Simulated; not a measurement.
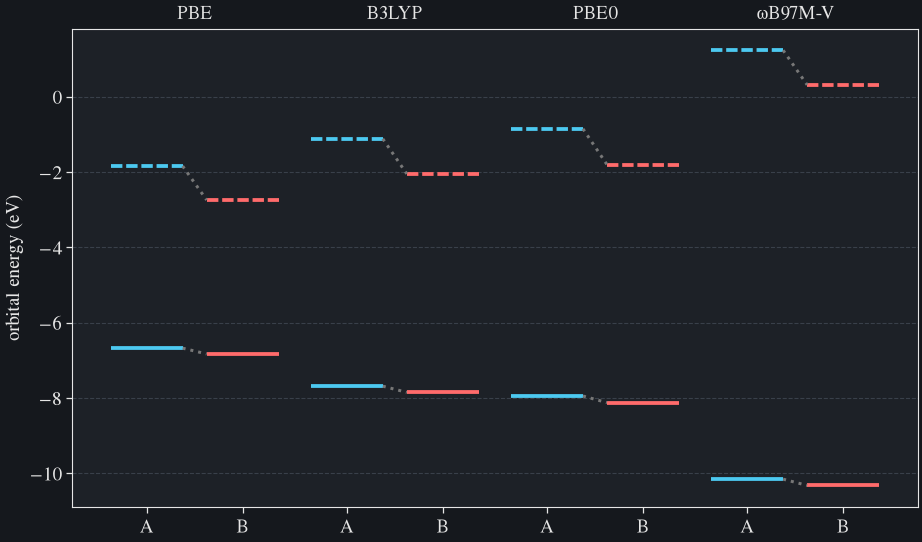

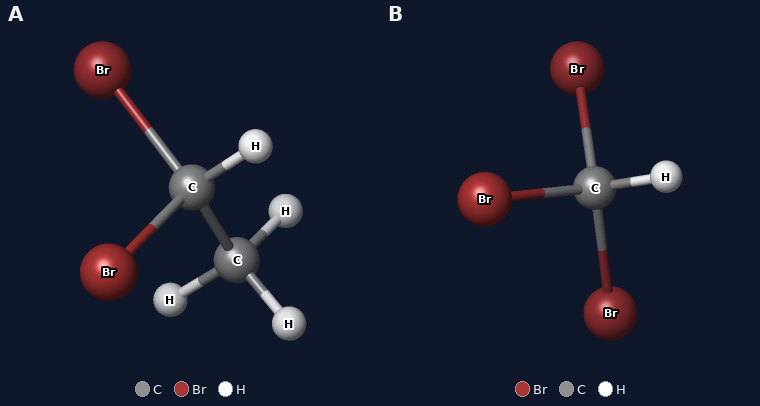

One change: A, C₂H₄Br₂ (SMILES CC(Br)Br), becomes B, CHBr₃ (SMILES BrC(Br)Br). CH₃ on C is replaced by Br. HOMO (solid) and LUMO (dashed) computed in def2-TZVPP at PBE0-D4/def2-TZVP geometries, both minima by their frequencies, gas phase. Empty levels above zero depend strongly on the basis.

What does the change do to HOMO and LUMO?

Answer. PBE: the HOMO falls by 0.15 eV, the LUMO falls by 0.90 eV, and the separation goes from 4.84 to 4.09 eV. B3LYP: the HOMO falls by 0.16 eV, the LUMO falls by 0.93 eV, and the separation goes from 6.57 to 5.80 eV. PBE0: the HOMO falls by 0.18 eV, the LUMO falls by 0.95 eV, and the separation goes from 7.09 to 6.32 eV. ωB97M-V: the HOMO falls by 0.17 eV, the LUMO falls by 0.92 eV, and the separation goes from 11.39 to 10.63 eV.

Do the functionals agree on the effect?

Answer. They agree on the direction for both levels; the HOMO shift lies between −0.18 and −0.15 eV and the LUMO shift between −0.95 and −0.90 eV, while the separations themselves differ by up to 6.6 eV between functionals.
